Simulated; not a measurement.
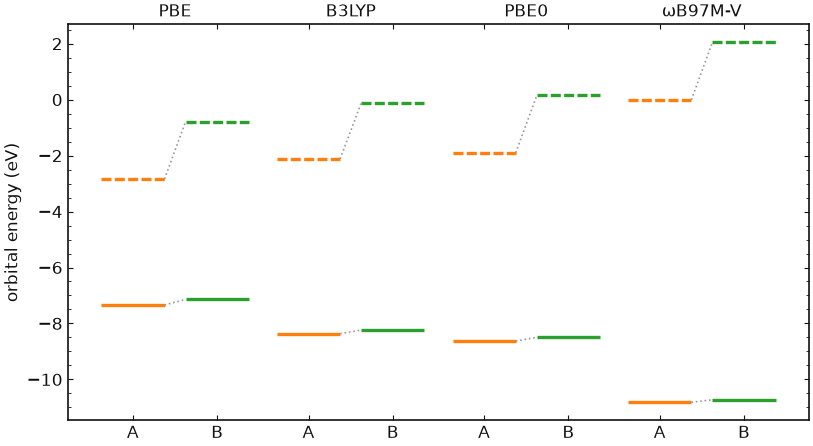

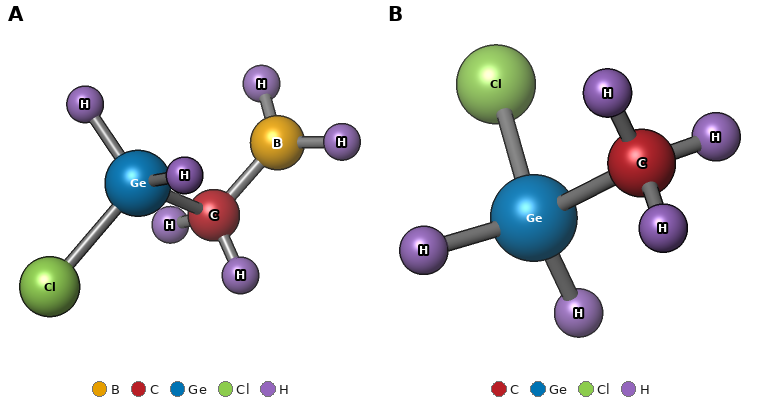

One change: A, CH₆BClGe (SMILES B[CH2][GeH2][Cl]), becomes B, CH₅ClGe (SMILES [CH3][GeH2][Cl]). BH₂ on C is replaced by H. HOMO (solid) and LUMO (dashed) computed in def2-TZVPP at PBE0-D4/def2-TZVP geometries, both minima by their frequencies, gas phase. Empty levels above zero depend strongly on the basis.

What does the change do to HOMO and LUMO?

PBE: the HOMO rises by 0.20 eV, the LUMO rises by 2.05 eV, and the separation goes from 4.50 to 6.36 eV. B3LYP: the HOMO rises by 0.13 eV, the LUMO rises by 1.99 eV, and the separation goes from 6.25 to 8.11 eV. PBE0: the HOMO rises by 0.13 eV, the LUMO rises by 2.05 eV, and the separation goes from 6.73 to 8.65 eV. ωB97M-V: the HOMO rises by 0.09 eV, the LUMO rises by 2.06 eV, and the separation goes from 10.81 to 12.78 eV.

Do the functionals agree on the effect?

They agree on the direction for both levels; the HOMO shift lies between 0.09 and 0.20 eV and the LUMO shift between 1.99 and 2.06 eV, while the separations themselves differ by up to 6.4 eV between functionals.

Known limits of this run: one conformer of each flexible molecule.
